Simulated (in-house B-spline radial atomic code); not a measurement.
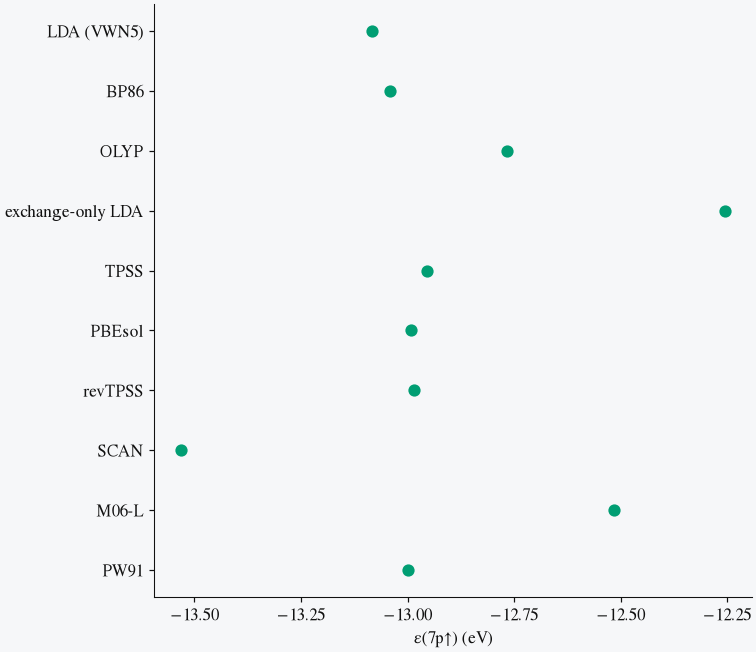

System: the Lv⁺ ion, configuration [Rn] 5f14 6d10 7s2 7p3 (high spin). All runs are scalar-relativistic, spin-polarised and spherical, computed with an in-house B-spline radial code (spin-free X2C). The plot shows the eigenvalue (eV) of the 7p up orbital by 10 methods.

How much do the methods differ, and in which order?

Answer. The deepest is SCAN (−13.53) and the shallowest exchange-only LDA (−12.26), a spread of 1.28 eV. In order (eV): SCAN (−13.53), LDA (VWN5) (−13.08), BP86 (−13.04), PW91 (−13.00), PBEsol (−12.99), revTPSS (−12.98), TPSS (−12.95), OLYP (−12.77), M06-L (−12.51), exchange-only LDA (−12.26).

Run times: 10 timed runs behind this took 0.49 to 1.6 s of wall time each (median 0.55 s), on one thread (processor not recorded).
